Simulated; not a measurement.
# Random alloy of the monoclinic HfO2-TiO2 line, x = 0.3125 (96 atoms): from LDA to hybrid functionals, part 2 of 3

Aim: see how levels and forces of random alloy of the monoclinic HfO2-TiO2 line, x = 0.3125 (96 atoms) change from semilocal to hybrid functionals, and at what cost.

Kohn-Sham DFT, PBE, PAW (set soft_2), plane waves.

The cell: 22 Hf, 64 O and 10 Ti. The host structure and its lattice constant were typed by rule, without a check against the phase diagram. Sampling is at Γ alone, for a cell whose shortest periodic width is 10 Å. Spin–orbit coupling is left out.

So far. Step 2 (Plane-wave single point): The r.m.s. force component of 0.73 eV/Å and the pressure of 4.2 GPa set the scale for the differences below.

**3. Functional HSE06**

HSE06 mixes in a quarter of exact exchange at short range, which counters self-interaction, at a higher cost.

This step: Kohn-Sham DFT, HSE06, PAW (set soft_2), plane waves.

input.yaml

```yaml
crystal:
  lattice:
    - [10.11912, 0.0, 0.0]
    - [0.0, 10.21755, 0.0]
    - [-1.74665, 0.0, 10.32681]
  atoms:
    [... the 96 atom lines of step 2 ...]
kpoints:
  mp_grid: { grid: [1, 1, 1] }
hamiltonian:
  xc: hse06
scf:
  occupations: { method: fermi_dirac, width: 0.025 }
output:
  forces: true
  stress: true
  populations: true
  dos:
    method: { smearing: { sigma: 0.08 } }
    de: 0.1
    projected: { site_lists: { Hf: [Hf], O: [O], Ti: [Ti] } }
  eigenvalues: true
```

Started as:

```sh
$ dft run input.yaml --threads 4 --pin off --max-ram 8192MiB --backend cpu --events-out ev --progress --plain --runs-dir out
```

Numbers of over 12 decimals in the logs are rounded to 6 here.

The log of the run:

```text
Warning: output.stress: scf.convergence.dr2_threshold = 1e-7 eV (the SCF's general default) is looser than the 1.6e-9 eV advised for a printed stress (1e-10 eV for each atom of the cell: 96, of which 16 are counted). What an SCF threshold leaves in a stress goes as its square root, and in the free energy as the threshold itself, and one threshold admits the most on a small cell: [...]
Warning: output.stress: scf.exx.energy_threshold = 1e-6 eV is looser than the 1.6e-7 eV advised for a stress under a hybrid functional (1e-8 eV for each atom of the cell: 96, of which 16 are counted). Every SCF of the exchange loop can meet its threshold on dr2 while the loop round them stops early: [...]
exact exchange: scf.exx.singularity resolves to wigner_seitz, which cuts the screened interaction at the faces of the exchange supercell's Wigner-Seitz cell, so that each pair interacts once, at the shortest of its separations (the periodic images that this leaves out come, [...]
[...]
Crystal: 96 atoms, lattice volume = 1067.716 Å³
Basis set: ecut = 420 eV, 20835 PW (Γ), exchange–correlation on 144×144×144 points (8 copies of the dense FFT grid, shifted against one another)
Bands: 646, of which v1, the nominal top of the filled ones, is band 538 counted from 1 (537 counted from 0)
Symmetry: 1 space group operations
[...]
k-points: 1
[...]
SCF iter   1: F=—  HF=-407335.858145 eV  |F-HF|=—  |Δ(HF+E_count)|=         —  Δρ=5.03e-3  dr2=3.49e-1  ethr=1.77e-3  ⟨swp⟩=6.0  Hψ=2553  notcnv=0
[...]
iter 6 solved again at ethr=2.86e-8 eV; its pass at ethr=3.14e-7 eV (dr2=3.07e-4 eV) is discarded
SCF iter   6: F=-407335.842189 eV  HF=-407335.842179 eV  |F-HF|=1.00e-5  |Δ(HF+E_count)|=   6.60e-5  Δρ=2.35e-4  dr2=3.09e-4  ethr=2.86e-8  ⟨swp⟩=3.0  Hψ=2565  notcnv=0  defer=2
SCF 1 stopped early in 6 iterations: F = -407335.842189 eV  dr2 = 3.09e-4
[...]
Exchange kernel: α = 0.2500, screened, ω = 0.2079 Å⁻¹, Wigner–Seitz truncation, v(0) = 917.3801 eV·Å³, q-mesh 1×1×1, nearest image of the exchange supercell L = 10.12 Å, pair-density grid 48×50×50, without the augmentation charges, whose exchange is taken in its separable form (sized by the pseudopotential files, [...]
Frozen-core exchange: fock
SCF iter   1: F=—  HF=-407333.999077 eV  |F-HF|=—  |Δ(HF+E_count)|=         —  Δρ=2.67e-2  dr2=1.21e1  ethr=2.87e-7  ⟨swp⟩=7.0  Hψ=3504  notcnv=0
[...]
SCF iter   8: F=—  HF=-407330.943862 eV  |F-HF|=—  |Δ(HF+E_count)|=   1.02e-3  Δρ=2.00e-4  dr2=3.06e-4  ethr=2.87e-7  ⟨swp⟩=3.0  Hψ=1374  notcnv=0
SCF iter   9: F=-407330.943733 eV  HF=-407330.943835 eV  |F-HF|=1.02e-4  |Δ(HF+E_count)|=   2.70e-5  Δρ=1.06e-4  dr2=2.03e-4  ethr=2.10e-8  ⟨swp⟩=3.0  Hψ=1493  notcnv=0
SCF 2 stopped early in 9 iterations: F = -407330.943733 eV  dr2 = 2.03e-4
  Residual-converged pass: ⟨swp⟩=4.0  Hψ=2143  notcnv=0  max |occ|·‖R‖ = 3.4e-6 eV (tolerance 6.7e-6 eV)  dr2=2.04e-4  dr2_onsite=1.03e-5  max |Δocc| = 0.0e0
[...]
hybrid outer 1: dexx = +6.979e-1 eV, tail = 1.19e-2 eV
[...]
Frozen-core exchange: fock
SCF iter   1: F=—  HF=-407330.915517 eV  |F-HF|=—  |Δ(HF+E_count)|=         —  Δρ=1.65e-4  dr2=3.46e-4  ethr=5.53e-6  ⟨swp⟩=10.0  Hψ=1321  notcnv=0
[...]
SCF iter   8: F=—  HF=-407330.915596 eV  |F-HF|=—  |Δ(HF+E_count)|=   1.46e-7  Δρ=1.42e-6  dr2=2.43e-8  ethr=1.47e-11  ⟨swp⟩=4.0  Hψ=1476  notcnv=0
SCF iter   9: F=-407330.915596 eV  HF=-407330.915596 eV  |F-HF|=3.49e-9  |Δ(HF+E_count)|=  1.75e-10  Δρ=6.82e-7  dr2=8.24e-9  ethr=1.35e-11 (applied; sched 1.00e-12)  ⟨swp⟩=2.0  Hψ=1184  notcnv=0
SCF 3 converged in 9 iterations: F = -407330.915596 eV  dr2 = 8.24e-9
[...]
hybrid outer 2: dexx = +6.690e-5 eV, tail = 1.42e-6 eV, Δε = 9.72e-3 eV (about 2.35e-4 eV left of the loop's levels), ΔF = 2.59e-2 eV/Å (tail 4.42e-3)
[...]
Frozen-core exchange: fock
SCF iter   1: F=—  HF=-407330.915590 eV  |F-HF|=—  |Δ(HF+E_count)|=         —  Δρ=3.57e-6  dr2=1.33e-7  ethr=6.60e-10  ⟨swp⟩=20.0  Hψ=1694  notcnv=0
[...]
SCF iter   4: F=-407330.915590 eV  HF=-407330.915590 eV  |F-HF|=1.16e-10  |Δ(HF+E_count)|=   1.69e-9  Δρ=3.34e-7  dr2=6.11e-9  ethr=1.35e-11 (applied; sched 1.00e-12)  ⟨swp⟩=2.0  Hψ=1184  notcnv=0
SCF 4 converged in 4 iterations: F = -407330.915590 eV  dr2 = 6.11e-9
[...]
hybrid SCF converged: 3 outer / 22 inner (+6 warm-up), last move |dexx| = 3.35e-8 eV, tail = 1.49e-8 eV
Stability not checked: this state was not tested for a lower state beside it, because the functional holds exact exchange (a hybrid, or Hartree-Fock), whose exchange loop this test does not read (fock_operator; see scf.lower_state_search)
Free energy (F): -407330.915590 eV
Frozen-core exchange: fock
[...]
Internal energy: -407330.915590 eV  (E = F + TS)
E sigma→0 (E₀):  -407330.915590 eV
Fermi energy:    13.608698 eV
[...]
Σ components = -407330.915590   (vs F -407330.915590, Δ=5.82e-11)
--- Forces (eV/Å), atoms counted from 1 ---
  atom   1  Hf    -0.20599264     0.60351034     0.65911676
  atom   2  Hf     0.43303710    -0.65144120     0.55891487
  atom   3  Hf    -1.38426317    -0.09120333    -0.40974307
  atom   4  Hf     1.04161324    -0.80486594     1.29403248
[...]
atom  96  O      0.87976291     0.73928420    -0.64713448
  max |Σ_I F_I| component: 6.41e-5 eV/Å
--- Stress (GPa, compression-positive) ---
       -2.417930       0.162111       0.368098
        0.162111      -2.643520       0.183153
        0.368098       0.183153      -1.991923
  P = ⅓ Tr σ = -2.3511 GPa (-23.511 kbar)
--- Band table (eV) ---
[...]
--- Löwdin populations: 96 sites ---
  site symbol       q [e]
     0     Hf     24.4837
     1     Hf     24.4746
     2     Hf     24.4819
[...]
95      O      6.7420
  spilling = 0.003128 (of n_electrons = 1076.000000)
```

The job ended after 9 min (4 threads of AMD EPYC 7B13 (Zen 3), shared host; peak memory 5.1 GiB; 34 min of CPU time).

The program notes that the exchange threshold is loose for the stress and the SCF threshold is loose for the stress.

Forces differ from the reference by 109 meV/Å r.m.s., 15 % of their size; the pressure by -6.6 GPa and the gap by +1.5 eV. It took 9 min and 28 cycles; the reference's time can't be set against it, since the two runs asked for unlike analyses.

Read from the output:

```
free energy                                      : -407330.9156 eV
free energy per atom                             : -4243.0304 eV/atom
SCF cycles                                       : 28
pressure                                         : -2.351 GPa
r.m.s. force component                           : 0.7821 eV/Å
longest force                                    : 2.741 eV/Å
Fermi energy                                     : 13.61 eV
gap (highest filled to lowest empty level) : 3.66 eV
spilling of the projection                       : 0.003128
```

Length of the force by element and coordination:

```csv
element,coordination,atoms,mean length of the force (eV/Å),spread,least,most
Hf,all,22,1.12,0.395,0.324,1.85
O,all,64,1.29,0.668,0.131,2.74
O,3,32,1.56,0.743,0.262,2.74
O,4,32,1.01,0.432,0.131,1.79
Ti,all,10,0.988,0.314,0.320,1.50
```

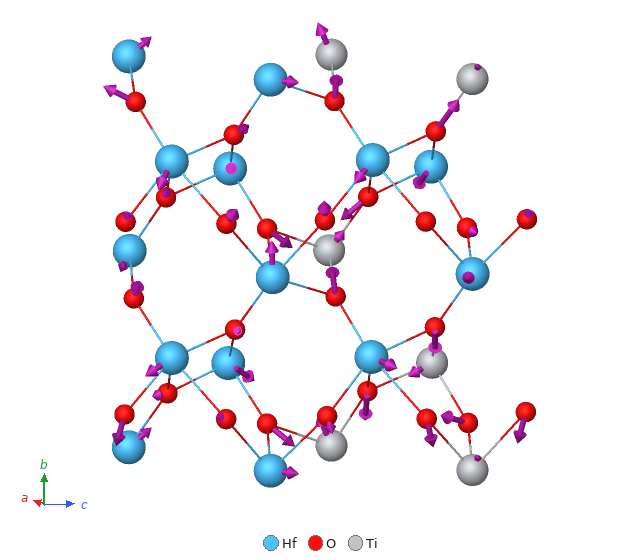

Forces as arrows; the longest in the cell is 2.74 eV/Å. Drawn is a slice 4 Å thick, seen along the normal of the bc plane.

Löwdin charges by element and coordination (they lack the spilled electrons, 0.035 e an atom on average):

```csv
element,coordination,atoms,mean charge (e),spread,least,most
Hf,all,22,1.53,0.0088,1.51,1.55
O,all,64,-0.724,0.0271,-0.777,-0.68
O,3,32,-0.700,0.0088,-0.715,-0.68
O,4,32,-0.749,0.0135,-0.777,-0.726
Ti,all,10,1.61,0.0044,1.61,1.62
```

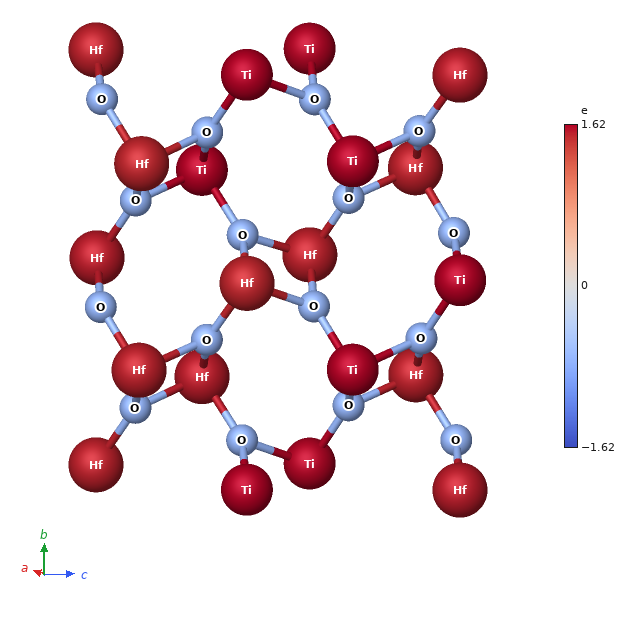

Atoms coloured by Löwdin charge. Drawn is a stretch of 9 Å of the 10 Å that the cell measures along c and a slice 4 Å thick, seen along the normal of the bc plane.

Density of states as counts of states in windows of 1 eV (from the Fermi level), total and the larger projections:

```csv
from (eV),to (eV),total,O p,Hf d,Ti d
-14,-9,0.0,0.0,0.0,0.0
-9,-8,0.1,0.0,0.0,0.0
-8,-7,21.8,15.6,3.8,0.7
-7,-6,78.8,57.4,12.9,4.7
-6,-5,59.0,45.6,6.3,3.8
-5,-4,74.0,61.7,5.4,3.6
-4,-3,78.8,68.4,4.4,3.4
-3,-2,68.2,63.0,1.9,1.7
-2,-1,3.3,3.3,0.0,0.0
-1,1,0.0,0.0,0.0,0.0
1,2,7.6,0.6,0.2,6.7
2,3,43.8,4.7,1.3,36.4
3,4,33.1,5.5,2.3,23.0
4,5,26.4,4.7,10.2,9.7
```

The curve was stored every 0.100 eV, coarse against its broadening of 0.08 eV, so these counts are rough.

Between -26 and -14 eV lie 436 more states.

The stored curve holds about 820 of the 1076 electrons; the rest, give or take the few that broadening carries across the Fermi level, lie in deeper levels below its range.

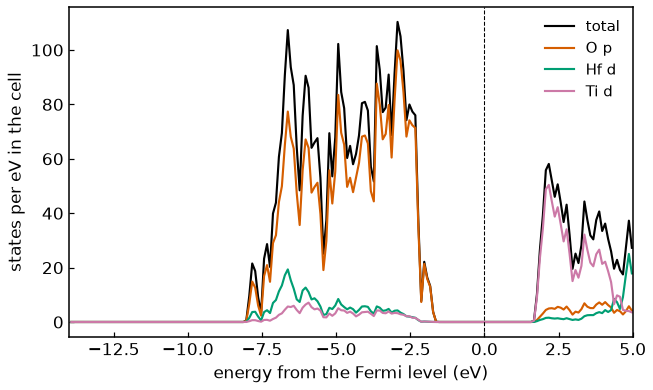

Total and projected density of states, with the broadening of the input.

The levels nearest the highest filled one (over half full), pooled over k-points and spins:

```csv
level less the highest filled one (eV),occupation
-0.479,2
-0.449,2
-0.422,2
-0.198,2
-0.153,2
0,2
3.66,0
3.72,0
3.80,0
3.85,0
3.87,0
3.93,0
```

**4. Functional r2SCAN (500 eV)**

The meta-GGA r2SCAN uses the kinetic energy density as well as the density and its gradient. Besides, the cutoff goes from 420 to 500 eV.

This step: Kohn-Sham DFT, r2SCAN, PAW (set soft_2), plane waves.

Edit input.yaml of step 3 so:

```diff
@@ -10,3 +10,3 @@
 hamiltonian:
-  xc: hse06
+  xc: r2scan
 scf:
```

The log of the run:

```text
[...]
Crystal: 96 atoms, lattice volume = 1067.716 Å³
Basis set: ecut = 500 eV, 27117 PW (Γ), exchange–correlation on 300×300×320 points (64 copies of the dense FFT grid, shifted against one another)
Bands: 646, of which v1, the nominal top of the filled ones, is band 538 counted from 1 (537 counted from 0)
Symmetry: 1 space group operations
[...]
k-points: 1
[...]
SCF iter   1: F=—  HF=-407735.657821 eV  |F-HF|=—  |Δ(HF+E_count)|=         —  Δρ=1.97e-2  dr2=5.75e0  dr2_τ=6.45e0  ethr=1.77e-3  ⟨swp⟩=6.0  Hψ=2017  notcnv=0  defer=75
[...]
SCF iter  11: F=—  HF=-407736.697377 eV  |F-HF|=—  |Δ(HF+E_count)|=   3.45e-8  Δρ=4.33e-6  dr2=2.16e-7  dr2_τ=2.51e-8  ethr=9.29e-12  ⟨swp⟩=10.0  Hψ=2993  notcnv=0
SCF iter  12: F=-407736.697377 eV  HF=-407736.697377 eV  |F-HF|=4.31e-9  |Δ(HF+E_count)|=   2.26e-8  Δρ=1.38e-6  dr2=2.04e-8  dr2_τ=2.61e-9  ethr=9.29e-12  ⟨swp⟩=3.0  Hψ=1726  notcnv=0
SCF 1 converged in 12 iterations: F = -407736.697377 eV  dr2 = 2.04e-8
[...]
SCF converged after 12 iterations
Free energy (F): -407736.697377 eV
[...]
Internal energy: -407736.697377 eV  (E = F + TS)
E sigma→0 (E₀):  -407736.697377 eV
Fermi energy:    13.684378 eV
[...]
Σ components = -407736.697377   (vs F -407736.697377, Δ=0.00e0)
--- Forces (eV/Å), atoms counted from 1 ---
  atom   1  Hf    -0.15853911     0.58522689     0.70325306
  atom   2  Hf     0.35997232    -0.62605200     0.47421464
  atom   3  Hf    -1.43652448    -0.08013055    -0.43129487
  atom   4  Hf     1.09001562    -0.80560239     1.36214134
[...]
atom  96  O      0.71903778     0.66910622    -0.60643128
  max |Σ_I F_I| component: 5.03e-5 eV/Å
--- Stress (GPa, compression-positive) ---
       -1.559710       0.139416       0.553275
        0.139417      -1.733118       0.181089
        0.553276       0.181089      -0.863534
  P = ⅓ Tr σ = -1.3855 GPa (-13.855 kbar)
--- Band table (eV) ---
[...]
--- Löwdin populations: 96 sites ---
  site symbol       q [e]
     0     Hf     24.5310
     1     Hf     24.5231
     2     Hf     24.5305
[...]
95      O      6.7181
  spilling = 0.002830 (of n_electrons = 1076.000000)
```

The job ended after 52 s (4 threads; peak memory 3.7 GiB; 3.3 min of CPU time).

Forces differ from the reference by 37 meV/Å r.m.s., 5.1 % of their size; the pressure by -5.6 GPa and the gap by +0.32 eV. It took 52 s and 12 cycles; the reference's time can't be set against it, since the two runs asked for unlike analyses.

**5. Functional LDA**

LDA has no gradient correction and tends to overbind.

This step: Kohn-Sham DFT, LDA, PAW (set soft_2), plane waves.

Edit input.yaml of step 4 so:

```diff
@@ -10,3 +10,3 @@
 hamiltonian:
-  xc: r2scan
+  xc: lda
 scf:
```

The log of the run:

```text
[...]
Crystal: 96 atoms, lattice volume = 1067.716 Å³
Basis set: ecut = 420 eV, 20835 PW (Γ)
Bands: 646, of which v1, the nominal top of the filled ones, is band 538 counted from 1 (537 counted from 0)
Symmetry: 1 space group operations
[...]
k-points: 1
[...]
SCF iter   1: F=—  HF=-400694.723504 eV  |F-HF|=—  |Δ(HF+E_count)|=         —  Δρ=2.30e-2  dr2=5.39e0  ethr=1.77e-3  ⟨swp⟩=5.0  Hψ=1934  notcnv=0  defer=71
[...]
SCF iter  12: F=—  HF=-400693.495516 eV  |F-HF|=—  |Δ(HF+E_count)|=   5.37e-8  Δρ=3.04e-6  dr2=1.15e-7  ethr=5.30e-11  ⟨swp⟩=2.0  Hψ=1064  notcnv=0  defer=96
SCF iter  13: F=-400693.495516 eV  HF=-400693.495516 eV  |F-HF|=2.00e-8  |Δ(HF+E_count)|=   3.26e-9  Δρ=1.77e-6  dr2=3.78e-8  ethr=9.29e-12  ⟨swp⟩=11.0  Hψ=2658  notcnv=0
SCF 1 converged in 13 iterations: F = -400693.495516 eV  dr2 = 3.78e-8
[...]
SCF converged after 13 iterations
Free energy (F): -400693.495516 eV
[...]
Internal energy: -400693.495516 eV  (E = F + TS)
E sigma→0 (E₀):  -400693.495516 eV
Fermi energy:    13.460975 eV
[...]
Σ components = -400693.495516   (vs F -400693.495516, Δ=0.00e0)
--- Forces (eV/Å), atoms counted from 1 ---
  atom   1  Hf    -0.11844146     0.62811842     0.63293961
  atom   2  Hf     0.29085791    -0.48126966     0.46911916
  atom   3  Hf    -1.35396518    -0.15809996    -0.36093847
  atom   4  Hf     1.03971025    -0.84705175     1.24730937
[...]
atom  96  O      0.74385756     0.60980090    -0.54792123
  max |Σ_I F_I| component: 2.96e-5 eV/Å
--- Stress (GPa, compression-positive) ---
       -9.682791       0.116564      -0.223121
        0.116564      -9.906330       0.176795
       -0.223121       0.176795      -8.974041
  P = ⅓ Tr σ = -9.5211 GPa (-95.211 kbar)
--- Band table (eV) ---
[...]
--- Löwdin populations: 96 sites ---
  site symbol       q [e]
     0     Hf     24.6843
     1     Hf     24.6759
     2     Hf     24.6833
[...]
95      O      6.6441
  spilling = 0.002810 (of n_electrons = 1076.000000)
```

Elapsed: 30 s, on 4 threads; peak memory 1.9 GiB.

Forces differ from the reference by 94 meV/Å r.m.s., 13 % of their size; the pressure by -14 GPa and the gap by -0.071 eV.

**6. Functional PBEsol**

PBEsol restores the gradient expansion of exchange for slowly varying densities and usually gives shorter bonds in solids than PBE.

This step: Kohn-Sham DFT, PBEsol, PAW (set soft_2), plane waves.

Edit input.yaml of step 5 so:

```diff
@@ -10,3 +10,3 @@
 hamiltonian:
-  xc: lda
+  xc: pbesol
 scf:
```

The log of the run:

```text
[...]
Crystal: 96 atoms, lattice volume = 1067.716 Å³
Basis set: ecut = 420 eV, 20835 PW (Γ), exchange–correlation on 144×144×144 points (8 copies of the dense FFT grid, shifted against one another)
Bands: 646, of which v1, the nominal top of the filled ones, is band 538 counted from 1 (537 counted from 0)
Symmetry: 1 space group operations
[...]
k-points: 1
[...]
SCF iter   1: F=—  HF=-403948.020092 eV  |F-HF|=—  |Δ(HF+E_count)|=         —  Δρ=2.02e-2  dr2=3.79e0  ethr=1.77e-3  ⟨swp⟩=5.0  Hψ=1976  notcnv=0  defer=72
[...]
SCF iter  11: F=—  HF=-403947.141932 eV  |F-HF|=—  |Δ(HF+E_count)|=   7.51e-8  Δρ=7.59e-6  dr2=7.19e-7  ethr=1.78e-10  ⟨swp⟩=2.0  Hψ=1065  notcnv=0  defer=96
SCF iter  12: F=-403947.141932 eV  HF=-403947.141932 eV  |F-HF|=1.49e-8  |Δ(HF+E_count)|=   3.02e-8  Δρ=2.76e-6  dr2=9.76e-8  ethr=9.29e-12  ⟨swp⟩=9.0  Hψ=2931  notcnv=0
SCF 1 converged in 12 iterations: F = -403947.141932 eV  dr2 = 9.76e-8
[...]
SCF converged after 12 iterations
Free energy (F): -403947.141932 eV
[...]
Internal energy: -403947.141932 eV  (E = F + TS)
E sigma→0 (E₀):  -403947.141932 eV
Fermi energy:    13.736334 eV
[...]
Σ components = -403947.141932   (vs F -403947.141932, Δ=0.00e0)
--- Forces (eV/Å), atoms counted from 1 ---
  atom   1  Hf    -0.09396390     0.60157651     0.67926347
  atom   2  Hf     0.26535809    -0.54120817     0.44868974
  atom   3  Hf    -1.43895494    -0.11266858    -0.40746834
  atom   4  Hf     1.10109018    -0.81557138     1.30119744
[...]
atom  96  O      0.69992609     0.62974192    -0.56150152
  max |Σ_I F_I| component: 2.31e-5 eV/Å
--- Stress (GPa, compression-positive) ---
       -3.443217       0.115593       0.184015
        0.115593      -3.507325       0.174068
        0.184015       0.174068      -2.808815
  P = ⅓ Tr σ = -3.2531 GPa (-32.531 kbar)
--- Band table (eV) ---
[...]
--- Löwdin populations: 96 sites ---
  site symbol       q [e]
     0     Hf     24.6596
     1     Hf     24.6512
     2     Hf     24.6587
[...]
95      O      6.6557
  spilling = 0.002827 (of n_electrons = 1076.000000)
```

Run time: 30 s. Hardware: 4 threads; peak memory 2.1 GiB; 1.9 min of CPU time.

Forces differ from the reference by 50 meV/Å r.m.s., 6.8 % of their size; the pressure by -7.5 GPa and the gap by -0.022 eV.

**7. A changed input**

A doubtful change is made on purpose, to see how the program answers.

This step: Kohn-Sham DFT, PBE, PAW (set soft_2), plane waves.

input.yaml, the sections that differ from step 6:

```yaml
hamiltonian:
  xc: pbe
scf:
  max_iter: 75
output:
  forces: true
# crystal, kpoints: as in step 6
```

The log of the run:

```text
Error: YAML parse error: `scf.occupations.method` is required: fixed only where the cell keeps a band gap throughout the run, explicit beside scf.occupations.values (under evaluate: without them), else a smearing such as fermi_dirac (scf.occupations.width is optional; its entry in the input reference gives the default)
```

Run time: 0.03 s. Hardware: 4 threads; peak memory 0.028 GiB.

The run ended with an error.

The program's message: “Error: YAML parse error: `scf.occupations.method` is required: fixed only where the cell keeps a band gap throughout the run, explicit beside scf.occupations.values (under evaluate: without them), els …”

The fault in the input: no occupation method (scf.occupations.method removed and scf.occupations.width removed). The fix is to set scf.occupations.method back to "fermi_dirac" and set scf.occupations.width back to 0.025.

**8. Cost against change**

Differences are against the plane-wave reference (Kohn-Sham DFT, PBE, PAW (set soft_2), plane waves), whose r.m.s. force component is 0.732 eV/Å. Times are for 4 threads of AMD EPYC 7B13 (Zen 3), shared host. The reference's time includes grids, which some other runs skip.

```csv
run,"Δ force, r.m.s. (meV/Å)",share of r.m.s. force (%),Δ pressure (GPa),Δ gap (eV),cycles,time,host memory (GiB)
reference,-,-,-,-,12,34 s,2.0
functional HSE06,109,14.9,-6.56,1.48,28,9 min,5.1
functional r2SCAN (500 eV),37.3,5.09,-5.59,0.315,12,52 s,3.7
functional LDA,93.6,12.8,-13.7,-0.0715,13,30 s,1.9
functional PBEsol,50.0,6.82,-7.46,-0.0217,12,30 s,2.1
```

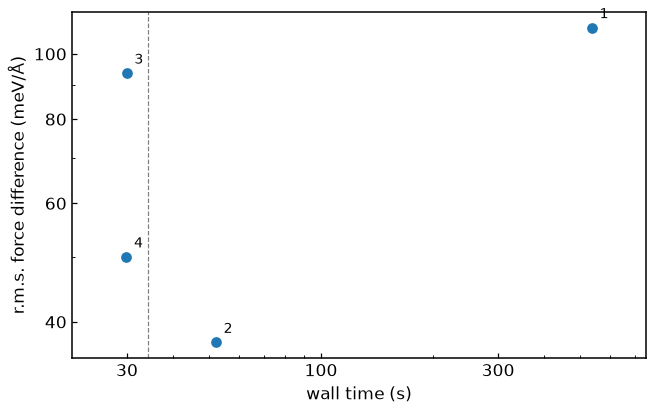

Force difference from the reference against wall time; the dashed line marks the reference's time. Points: 1 functional HSE06; 2 functional r2SCAN (500 eV); 3 functional LDA; 4 functional PBEsol.

[end of part 2 of 3]

[Logs are printed without paths, hosts, clocks, repeated set-up lines and the standing remarks that a program may print on its own settings, such as how far it seeks lower states.]

[Hosts, paths, dates, database ids (printed as entryN), source tags and the programs' standing remarks are cut or masked in the printed files.]
